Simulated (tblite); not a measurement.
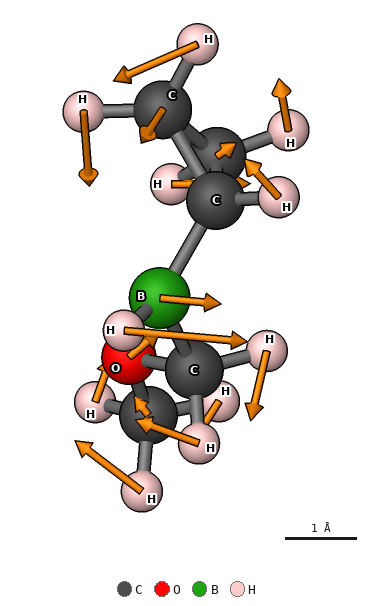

This is a relaxation of C5H11BO. The starting structure is drawn; orange arrows show the displacements, at their true length. The two geometries are superimposed by the best rigid fit.

The picture is a ball-and-stick view, seen from a free direction.

The calculation used GFN2-xTB geometry optimisation, gas phase in tblite 0.8.0. 

Which element moves most?

Hydrogen: up to 1.78 Å, against 0.90 Å for boron.

Describe the change and its energy.

The energy falls by 83.7 kJ/mol in 124 geometry steps. The largest move after the best rigid fit is that of an H atom, 1.78 Å. Largest moves by element: H 1.78 Å, B 0.90 Å, C 0.74 Å, O 0.59 Å. Among the contacts that change: B–C 1.591 → 1.535 Å, C–H 1.122 → 1.077 Å, C–C 1.514 → 1.475 Å, C–H 1.112 → 1.089 Å. Bond angles that change, for instance: O–C–B 104.0° → 116.6°, C–B–C 114.0° → 125.3°, B–C–C 110.8° → 121.9°. The run took 0.59 s on 1 thread of Arm Neoverse V2 (shared host).
